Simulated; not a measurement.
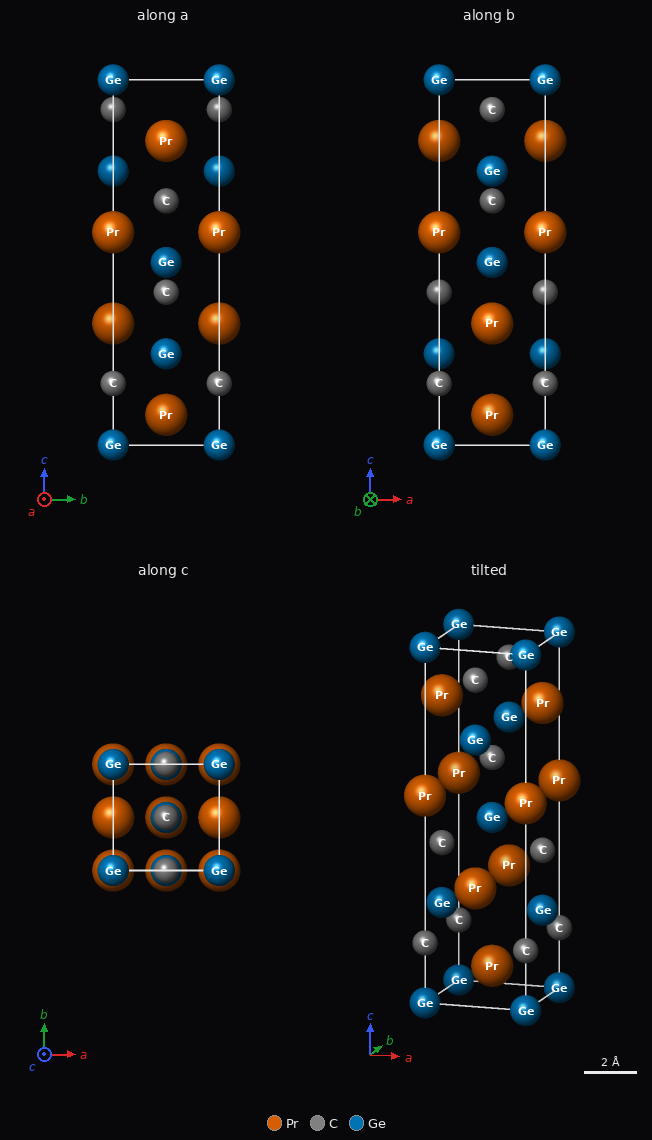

An orthographic spheres-only view of the structure, along the a axis, along the b axis, along the c axis and slightly off an axis. The lines enclose the conventional unit cell; boundary atoms appear with their images.

Lattice parameters: a = 4.0948 Å, b = 4.0948 Å, c = 14.0952 Å, α = 90.000°, β = 90.000°, γ = 90.000°.

> Transcribe the picture into a CIF in P1 with every atom of the cell, with free fractional coordinates to two decimals.

```cif
data_structure
_symmetry_space_group_name_H-M 'P 1'
_symmetry_Int_Tables_number 1
_cell_length_a 4.0948
_cell_length_b 4.0948
_cell_length_c 14.0952
_cell_angle_alpha 90.000
_cell_angle_beta 90.000
_cell_angle_gamma 90.000
_cell_volume 236.35
loop_
_atom_site_label
_atom_site_type_symbol
_atom_site_fract_x
_atom_site_fract_y
_atom_site_fract_z
_atom_site_occupancy
Pr1 Pr 0.50 0.50 0.08 1
Pr2 Pr 0.50 0.00 0.33 1
C1 C 0.00 0.00 0.17 1
C2 C 0.00 0.50 0.42 1
Ge1 Ge 0.00 0.00 0.00 1
Ge2 Ge 0.00 0.50 0.25 1
Pr3 Pr 0.00 0.00 0.58 1
Pr4 Pr 0.00 0.50 0.83 1
C3 C 0.50 0.50 0.67 1
C4 C 0.50 0.00 0.92 1
Ge3 Ge 0.50 0.50 0.50 1
Ge4 Ge 0.50 0.00 0.75 1
```

The geometry is that of a generated cell, made by putting these elements into a known structure type (the compound may or may not exist in this form), without relaxation. It was set up as input for a calculation with the program.

Time and hardware: the run behind this (12 atoms in its input) was stopped at its time limit after 22 min of wall time on 2 threads of Intel Xeon Platinum 8259CL (Skylake/Cascade Lake), with a peak memory of 1.8 GiB. The command was `dft run input.yaml --threads 2 --pin off --max-ram 5120MiB --backend cpu --events-out ev --progress --plain --runs-dir out`. The host was shared, so the time is rough. The program was a development build.
